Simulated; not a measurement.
# Zone-centre vibrations of SnCl₂

SnCl₂ in the trigonal space group P3̄m1, with a = 4.204 Å and c = 6.195 Å. The modes were computed with PBEsol by linear response (a plane-wave cutoff of 420 eV and 9 × 9 × 6 k-points), at the computed lattice constants. Each line is drawn with a width of 4 cm⁻¹, chosen for the plot; the lines are those of transverse modes, and the longitudinal ones of polar modes lie higher.

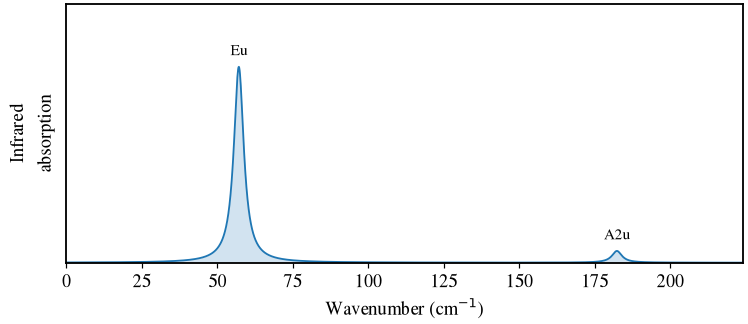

**At which wavenumber is the strongest infrared line?** 57.2 cm⁻¹.

**How many lines does the infrared spectrum show, counting those above 3 % of the strongest?** Two, although there are 6 optical modes at the zone centre.

| frequency (cm⁻¹) | modes | symmetry | infrared (strongest = 100) |
| --- | --- | --- | --- |
| 57.2 | 2 | Eu | 100 |
| 147.3 | 2 | Eg | 0 |
| 172.4 | 1 | A1g | 0 |
| 182.4 | 1 | A2u | 6.0 |

The structure was drawn up for calculations; no measured crystal of this kind stands behind it. Its layers are held together partly by dispersion forces, which PBEsol leaves out, so spacings and soft modes between them are uncertain.

The run (DFPT phonons, PBEsol, SnCl2, 3 atoms, k-mesh 9×9×6, cutoff 420 eV) took 69 s on 2 threads of Intel Xeon Platinum 8488C (Sapphire Rapids), shared host.
